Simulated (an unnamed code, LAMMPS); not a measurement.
# A ladder of settings on amorphous Hg33S25Se8 (66 atoms), part 2 of 3

Aim: see how far forces, energy and pressure of amorphous Hg33S25Se8 (66 atoms) move when the settings change, and what each change costs. A setting counts as converged where the r.m.s. difference of forces stays under 1 % of the r.m.s. force.

unnamed code; Kohn-Sham DFT, PBE, PAW (set soft_2, large core), plane waves.

The cell: 33 Hg, 25 S and 8 Se. The quench rate of 1000 K/ps is orders of magnitude faster than experiment. The network of bonds at the start is that of the classical potential that made the cell. Sampling is at Γ alone, for a cell whose shortest periodic width is 12 Å. Spin–orbit coupling is left out.

So far. Step 4 (Cutoff 600 eV): Forces differ from the reference by 0.28 meV/Å r.m.s., 0.075 % of their size, well within a tolerance of 1 %; the energy by -1.00 meV/atom.

## (5) Dispersion D3(BJ)

Semilocal functionals miss long-range dispersion, so a term for it is added. Such a term doesn't depend on the density, so the levels stay.

This step: Kohn-Sham DFT, PBE+D3(BJ), PAW (set soft_2, large core), plane waves (unnamed code).

Contents of input.yaml:

```yaml
crystal:
  lattice:
    - [12.034, 0.0, 0.0]
    - [0.0, 12.034, 0.0]
    - [0.0, 0.0, 12.034]
  atoms:
    [... the 66 atom lines of step 3 ...]
kpoints:
  mp_grid: { grid: [1, 1, 1] }
hamiltonian:
  xc: pbe
  pseudopotentials: { kind: paw, core: large }
  dispersion: d3bj
scf:
  occupations: { method: gaussian, width: 0.025 }
output:
  forces: true
  stress: true
  populations: true
  dos:
    method: { smearing: { sigma: 0.1 } }
    de: 0.1
    projected: { site_lists: { Hg: [Hg], S: [S], Se: [Se] } }
  eigenvalues: true
```

On the command line:

```bash
$ dft run input.yaml --threads 4 --pin off --max-ram 8192MiB --backend cpu --events-out ev --progress --plain --runs-dir out
```

Numbers of over 12 decimals in the logs are rounded to 6 here.

What it wrote:

```text
[...]
Crystal: 66 atoms, lattice volume = 1742.730 Å³
Basis set: ecut = 420 eV, 34049 PW (Γ), exchange–correlation on 162×162×162 points (8 copies of the dense FFT grid, shifted against one another)
Bands: 363, of which v1, the nominal top of the filled ones, is band 297 counted from 1 (296 counted from 0)
Symmetry: 1 space group operations
[...]
k-points: 1
[...]
SCF iter   1: F=—  HF=-406477.766646 eV  |F-HF|=—  |Δ(HF+E_count)|=         —  Δρ=2.24e-2  dr2=2.43e1  ethr=3.10e-3  ⟨swp⟩=9.0  Hψ=1766  notcnv=0  defer=20
[...]
SCF iter  17: F=—  HF=-406474.274785 eV  |F-HF|=—  |Δ(HF+E_count)|=   5.37e-8  Δρ=1.60e-6  dr2=1.15e-7  ethr=9.57e-11  ⟨swp⟩=3.0  Hψ=690  notcnv=0  defer=54
SCF iter  18: F=-406474.274785 eV  HF=-406474.274785 eV  |F-HF|=4.31e-8  |Δ(HF+E_count)|=   9.02e-9  Δρ=1.04e-6  dr2=5.08e-8  ethr=1.68e-11  ⟨swp⟩=13.0  Hψ=1976  notcnv=0
SCF 1 converged in 18 iterations: F = -406474.274785 eV  dr2 = 5.08e-8
[...]
SCF converged after 18 iterations
Free energy (F): -406474.274785 eV
[...]
Internal energy: -406474.247234 eV  (E = F + TS)
E sigma→0 (E₀):  -406474.261009 eV
Entropy (-TS):   -0.027551 eV (-0.417 meV/atom)
Fermi energy:    6.716719 eV
[...]
Σ components = -406474.274785   (vs F -406474.274785, Δ=0.00e0)
--- Forces (eV/Å), atoms counted from 1 ---
  atom   1  Hg    -0.20570771    -0.08264198     0.45864805
  atom   2  Hg     0.20856946     0.34565472     0.01770417
  atom   3  Hg     0.64798473     0.43152468    -0.21136362
  atom   4  Hg    -0.28496952    -0.16008117    -0.10271067
[...]
atom  66  Se    -0.00808886    -0.21464072     0.29257396
  max |Σ_I F_I| component: 2.71e-5 eV/Å
--- Stress (GPa, compression-positive) ---
       -1.503775      -0.109286       0.165774
       -0.109286      -2.551679      -0.071797
        0.165774      -0.071797      -2.264230
  P = ⅓ Tr σ = -2.1066 GPa (-21.066 kbar)
--- Band table (eV) ---
[...]
--- Löwdin populations: 66 sites ---
  site symbol       q [e]
     0     Hg     11.1099
     1     Hg     11.1560
     2     Hg     11.2826
[...]
65     Se      6.8527
  spilling = 0.010570 (of n_electrons = 594.000000)
```

Elapsed: 1.9 min, on 4 threads of Arm Neoverse N1, shared host; peak memory 2.1 GiB; 5.2 min of CPU time.

Forces differ from the reference by 8.6 meV/Å r.m.s., 2.3 % of their size; the pressure by -2.0 GPa.

## (6) Cutoff 250 eV

The basis is cut, and this run measures the price in accuracy. It goes from 420 to 250 eV.

This step: Kohn-Sham DFT, PBE, PAW (set soft_2, large core), plane waves (unnamed code).

Edit input.yaml of step 5 so:

```diff
@@ -12,3 +12,2 @@
   pseudopotentials: { kind: paw, core: large }
-  dispersion: d3bj
 scf:
@@ -24 +23,3 @@
   eigenvalues: true
+basis:
+  ecutwfc: "250 eV"
```

What it wrote:

```text
Warning: basis.ecutwfc = 250 eV is below the records' recommended 420 eV, and the density's cutoff is lower with it unless basis.ecutrho_ratio is high enough to keep the records' density cutoff: compare with a run at a higher cutoff
[...]
Crystal: 66 atoms, lattice volume = 1742.730 Å³
Basis set: ecut = 250 eV, 15515 PW (Γ), exchange–correlation on 128×128×128 points (8 copies of the dense FFT grid, shifted against one another)
Bands: 363, of which v1, the nominal top of the filled ones, is band 297 counted from 1 (296 counted from 0)
Symmetry: 1 space group operations
[...]
k-points: 1
[...]
SCF iter   1: F=—  HF=-406427.718878 eV  |F-HF|=—  |Δ(HF+E_count)|=         —  Δρ=2.17e-2  dr2=2.51e1  ethr=3.10e-3  ⟨swp⟩=9.0  Hψ=1751  notcnv=0
[...]
SCF iter  18: F=-406423.982177 eV  HF=-406423.982177 eV  |F-HF|=3.29e-8  |Δ(HF+E_count)|=   1.18e-8  Δρ=9.26e-7  dr2=3.89e-8  ethr=1.68e-11  ⟨swp⟩=12.0  Hψ=1774  notcnv=0
SCF 1 converged in 18 iterations: F = -406423.982177 eV  dr2 = 3.89e-8
[...]
SCF converged after 18 iterations
Free energy (F): -406423.982177 eV
[...]
Internal energy: -406423.954630 eV  (E = F + TS)
E sigma→0 (E₀):  -406423.968404 eV
Entropy (-TS):   -0.027547 eV (-0.417 meV/atom)
Fermi energy:    6.723354 eV
[...]
--- Forces (eV/Å), atoms counted from 1 ---
  atom   1  Hg    -0.22457946    -0.09193956     0.44171768
  atom   2  Hg     0.22019641     0.38566078    -0.03805892
  atom   3  Hg     0.70480219     0.40588766    -0.20289478
  atom   4  Hg    -0.29954372    -0.18500151    -0.07486158
  atom   5  Hg     0.08834731     0.22599781     0.37031630
  atom   6  Hg    -0.14901131     0.46652348    -0.48383783
  atom   7  Hg    -0.00898481     0.44138034     0.14830277
  atom   8  Hg    -0.03933041    -0.31223806    -0.15470305
  atom   9  Hg     0.32344899    -0.15879088    -0.38525140
  atom  10  Hg     0.14369577    -0.19955088     0.05796272
  atom  11  Hg    -0.57566089    -0.51840071     0.68756233
  atom  12  Hg    -0.20149481    -0.47704456    -0.13662137
  atom  13  Hg     0.00832974     0.23132213    -0.43909555
  atom  14  Hg     0.15646805    -0.01931606    -0.00560017
[...]
atom  65  Se    -0.02977885     0.22179175    -0.13541163
  atom  66  Se     0.02622428    -0.22904974     0.28590372
  max |Σ_I F_I| component: 1.16e-5 eV/Å
--- Stress (GPa, compression-positive) ---
        0.665635      -0.129572       0.172892
       -0.129572      -0.371462      -0.066256
        0.172892      -0.066256      -0.106245
  P = ⅓ Tr σ = 0.0626 GPa (0.626 kbar)
--- Band table (eV) ---
[...]
--- Löwdin populations: 66 sites ---
  site symbol       q [e]
     0     Hg     11.1100
     1     Hg     11.1571
     2     Hg     11.2839
[...]
65     Se      6.8574
  spilling = 0.010432 (of n_electrons = 594.000000)
```

The job ended after 50 s (4 threads; peak memory 1.1 GiB).

The program notes that the cutoff lies under the one recommended for these potentials.

Forces differ from the reference by 21 meV/Å r.m.s., 5.5 % of their size, far over a tolerance of 1 %; the energy by +443 meV/atom and the pressure by +0.13 GPa. The setting is coarser than the default on purpose.

## (7) Functional RPBE

This functional strengthens the gradient correction of exchange, which tends to weaken binding against PBE.

This step: Kohn-Sham DFT, RPBE, PAW (set soft_2, large core), plane waves (unnamed code).

input.yaml, the sections that differ from step 6:

```yaml
hamiltonian:
  xc: rpbe
  pseudopotentials: { kind: paw, core: large }
output:
  forces: true
  stress: true
  populations: true
  dos:
    method: { smearing: { sigma: 0.15 } }
    de: 0.1
    projected: { site_lists: { Hg: [Hg], S: [S], Se: [Se] } }
  eigenvalues: true
# crystal, kpoints, scf: as in step 6
# basis: removed
```

What it wrote:

```text
[...]
Crystal: 66 atoms, lattice volume = 1742.730 Å³
Basis set: ecut = 420 eV, 34049 PW (Γ), exchange–correlation on 162×162×162 points (8 copies of the dense FFT grid, shifted against one another)
Bands: 363, of which v1, the nominal top of the filled ones, is band 297 counted from 1 (296 counted from 0)
Symmetry: 1 space group operations
[...]
k-points: 1
[...]
SCF iter   1: F=—  HF=-407073.190121 eV  |F-HF|=—  |Δ(HF+E_count)|=         —  Δρ=2.35e-2  dr2=2.40e1  ethr=3.10e-3  ⟨swp⟩=9.0  Hψ=1766  notcnv=0  defer=20
[...]
SCF iter  17: F=—  HF=-407069.851158 eV  |F-HF|=—  |Δ(HF+E_count)|=   2.82e-8  Δρ=1.74e-6  dr2=1.38e-7  ethr=5.75e-11  ⟨swp⟩=2.0  Hψ=562  notcnv=0  defer=54
SCF iter  18: F=-407069.851158 eV  HF=-407069.851158 eV  |F-HF|=4.92e-8  |Δ(HF+E_count)|=   1.17e-8  Δρ=1.12e-6  dr2=5.86e-8  ethr=1.68e-11  ⟨swp⟩=13.0  Hψ=2061  notcnv=0
SCF 1 converged in 18 iterations: F = -407069.851158 eV  dr2 = 5.86e-8
[...]
SCF converged after 18 iterations
Free energy (F): -407069.851158 eV
[...]
Internal energy: -407069.823550 eV  (E = F + TS)
E sigma→0 (E₀):  -407069.837354 eV
Entropy (-TS):   -0.027608 eV (-0.418 meV/atom)
Fermi energy:    6.859323 eV
[...]
Σ components = -407069.851158   (vs F -407069.851158, Δ=0.00e0)
--- Forces (eV/Å), atoms counted from 1 ---
  atom   1  Hg    -0.23059921    -0.08847759     0.44329798
  atom   2  Hg     0.20627804     0.35735433    -0.00161952
  atom   3  Hg     0.68860455     0.35767172    -0.25994413
  atom   4  Hg    -0.27269691    -0.15492480    -0.04554445
[...]
atom  66  Se    -0.03511450    -0.23361962     0.26576545
  max |Σ_I F_I| component: 1.63e-5 eV/Å
--- Stress (GPa, compression-positive) ---
        2.647865      -0.086262       0.157095
       -0.086262       1.533682      -0.088380
        0.157095      -0.088380       1.848708
  P = ⅓ Tr σ = 2.0101 GPa (20.101 kbar)
--- Band table (eV) ---
[...]
--- Löwdin populations: 66 sites ---
  site symbol       q [e]
     0     Hg     11.1019
     1     Hg     11.1501
     2     Hg     11.2787
[...]
65     Se      6.8656
  spilling = 0.010265 (of n_electrons = 594.000000)
```

It took 1.8 min on 4 threads; peak memory 2.1 GiB.

Forces differ from the reference by 22 meV/Å r.m.s., 5.8 % of their size; the pressure by +2.1 GPa.

## (8) What each setting buys

Differences are against the plane-wave reference (Kohn-Sham DFT, PBE, PAW (set soft_2, large core), plane waves), whose r.m.s. force component is 0.377 eV/Å. Energies are set beside the reference only for runs with its functional, potentials and electron count. The program adds a Pulay correction for the finite basis to its stress, so pressure follows the cutoff otherwise than in a code without one. Times are for 4 threads of Arm Neoverse N1, shared host. The reference's time includes grids, which some other runs skip.

| run | Δ force, r.m.s. (meV/Å) | share of r.m.s. force (%) | Δ energy (meV/atom) | Δ pressure (GPa) | cycles | time | host memory (GiB) |
| --- | --- | --- | --- | --- | --- | --- | --- |
| reference | - | - | - | - | 18 | 2.4 min | 2.1 |
| cutoff 600 eV | 0.282 | 0.0746 | -0.998 | -0.0037 | 18 | 2.8 min | 3.2 |
| dispersion D3(BJ) | 8.60 | 2.28 | - | -2.04 | 18 | 1.9 min | 2.1 |
| cutoff 250 eV | 20.6 | 5.46 | 443 | 0.127 | 18 | 50 s | 1.1 |
| functional RPBE | 21.8 | 5.77 | - | 2.07 | 18 | 1.8 min | 2.1 |

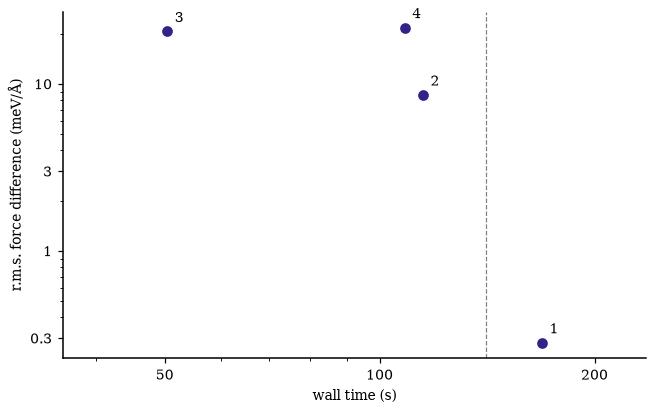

Force difference from the reference against wall time; the dashed line marks the reference's time. Points: 1 cutoff 600 eV; 2 dispersion D3(BJ); 3 cutoff 250 eV; 4 functional RPBE.

## (9) The reference in detail

With the settings judged, the reference run is read for its physics.

Length of the force by element:

```csv
element,coordination,atoms,mean length of the force (eV/Å),spread,least,most
Hg,all,33,0.501,0.177,0.173,1.02
S,all,25,0.729,0.366,0.189,1.64
Se,all,8,0.421,0.324,0.106,0.975
```

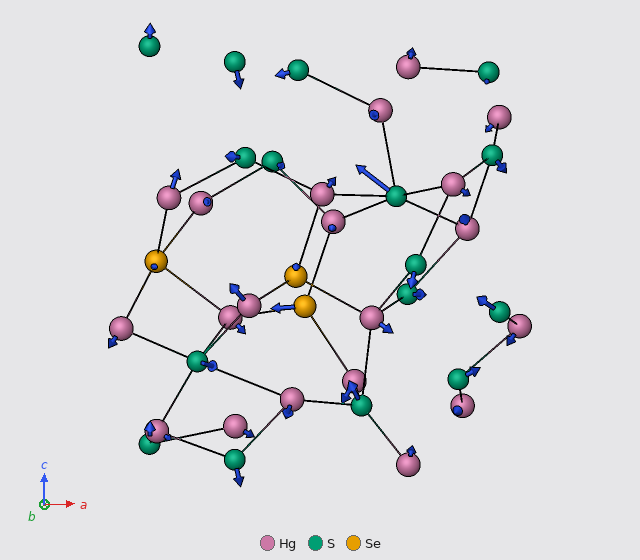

Forces as arrows; the longest in the cell is 1.64 eV/Å. Drawn is a slice 6 Å thick, seen along the normal of the ac plane. Bonds to atoms that aren't drawn are left out.

Löwdin charges by element (they lack the spilled electrons, 0.095 e an atom on average):

```
element  coordination  atoms  mean charge (e)  spread   least    most
     Hg           all     33            0.911   0.106   0.621    1.08
      S           all     25           -0.710   0.115  -0.903  -0.401
     Se           all      8           -0.758   0.106  -0.867  -0.597
```

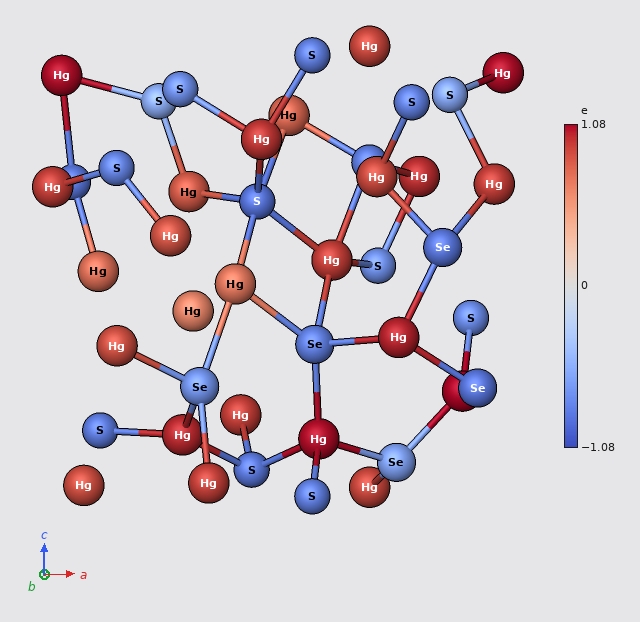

Atoms coloured by Löwdin charge. Drawn is a slice 7 Å thick, seen along the normal of the ac plane. Bonds to atoms that aren't drawn are left out.

States in the cell by windows of 1 eV, zero at the Fermi level; the larger projections on atomic orbitals stand beside the total:

```csv
from (eV),to (eV),total,Hg d,S p,Hg s,Se p
-10,-8,0.0,0.0,0.0,0.0,0.0
-8,-7,49.3,41.2,4.0,1.5,2.4
-7,-6,269.0,251.0,9.6,3.3,3.1
-6,-5,24.7,14.5,3.3,4.4,1.4
-5,-4,37.4,6.7,11.7,12.5,4.5
-4,-3,25.6,2.6,12.5,5.0,4.1
-3,-2,40.6,3.5,25.2,2.1,7.7
-2,-1,49.2,4.1,30.3,2.1,10.3
-1,0,30.7,1.5,20.2,2.7,4.4
0,1,28.4,0.7,13.7,8.0,3.2
1,2,24.3,0.3,7.9,10.0,2.9
2,3,15.3,0.1,4.7,6.3,1.6
3,4,20.3,0.1,1.3,1.3,0.5
4,5,32.8,0.1,1.2,0.8,0.4
```

The curve was stored every 0.100 eV, coarse against its broadening of 0.08 eV, so these counts are rough.

Between -14 and -10 eV lie 66 more states.

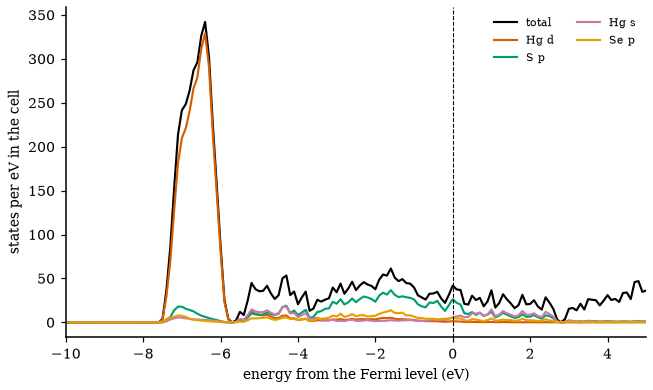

Total and projected density of states, with the broadening of the input.

The levels nearest the highest filled one (over half full), pooled over k-points and spins:

```csv
level less the highest filled one (eV),occupation
-0.374,2
-0.338,2
-0.250,2
-0.138,2
-0.0951,2
0,1.24
0.0113,0.743
0.0484,0.015
0.126,0
0.184,0
0.207,0
0.282,0
```

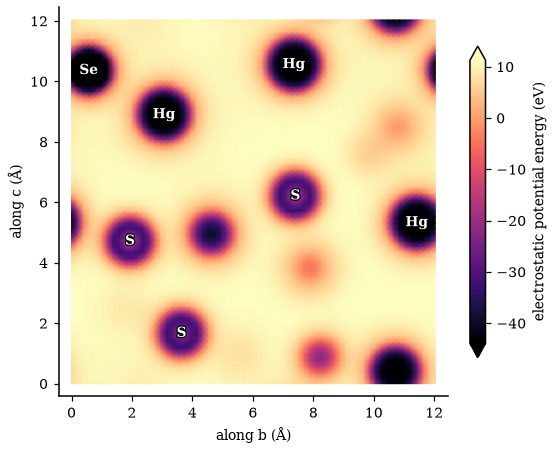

Electrostatic potential energy in the bc plane at fractional x = 0.094, with atoms of Hg and S and Se within 0.2 Å of it. With pseudopotentials it is smooth inside the atoms' cores, unlike the true potential. The map starts off the cell's origin, so that atoms lie inside it.

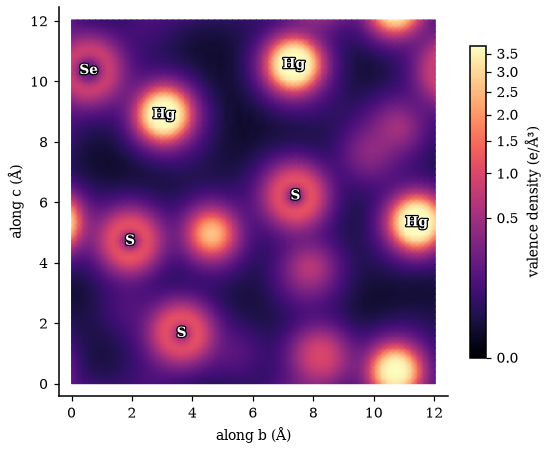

Valence density in the bc plane at fractional x = 0.094, with atoms of Hg and S and Se within 0.2 Å of it. It is the smooth field of the valence electrons, not physical close to the nuclei. The map starts off the cell's origin, so that atoms lie inside it. The colour scale is stretched toward low values.

Mean Löwdin charges: Hg +0.91, S -0.71, Se -0.76 e (they miss 1.1 % of the electrons, so they add up to more than the cell's charge). Within 0.4 eV of the Fermi level the largest share is S p (64 % of the projected weight).

(Continued in part 3 of 3.)

[Logs are printed without paths, hosts, clocks, repeated set-up lines and the standing remarks that a program may print on its own settings, such as how far it seeks lower states.]

[Hosts, paths, dates, database ids (printed as entryN), source tags and the programs' standing remarks are cut or masked in the printed files.]
